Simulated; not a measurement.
# Atoms in PtSe₂

PtSe₂ in the tetragonal space group P4₂/mnm, a = 5.634 Å and c = 3.963 Å. Cell and atoms were relaxed with LDA.

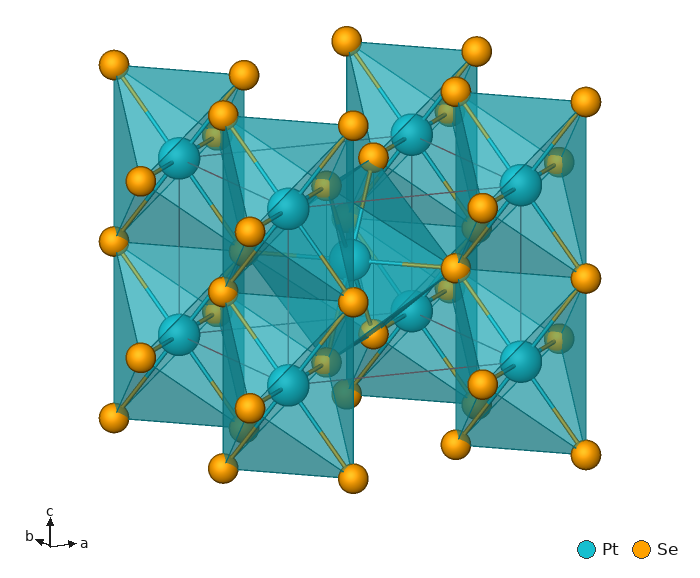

The Pt atoms sit inside the shaded polyhedra. The frame is the conventional cell. Atoms beyond the cell are drawn where they complete the neighbours of those inside.

Around each Pt lie six Se, at the corners of a distorted octahedron, 2.47–2.49 Å away. The PtSe₆ octahedra share edges and corners with one another. Each Se is bound to three Pt. Taken together, the bonds run through the whole crystal in three dimensions.

With 2 formula units in a cell of 125.8 Å³ the density is 9.32 g/cm³. The structure was constructed for the calculation and doesn't come from an experiment.

The run (cell relaxation, LDA, PtSe2, 6 atoms, k-mesh 6×6×12, cutoff 420 eV) took 27 s on 8 threads of Arm Neoverse N1, shared host.
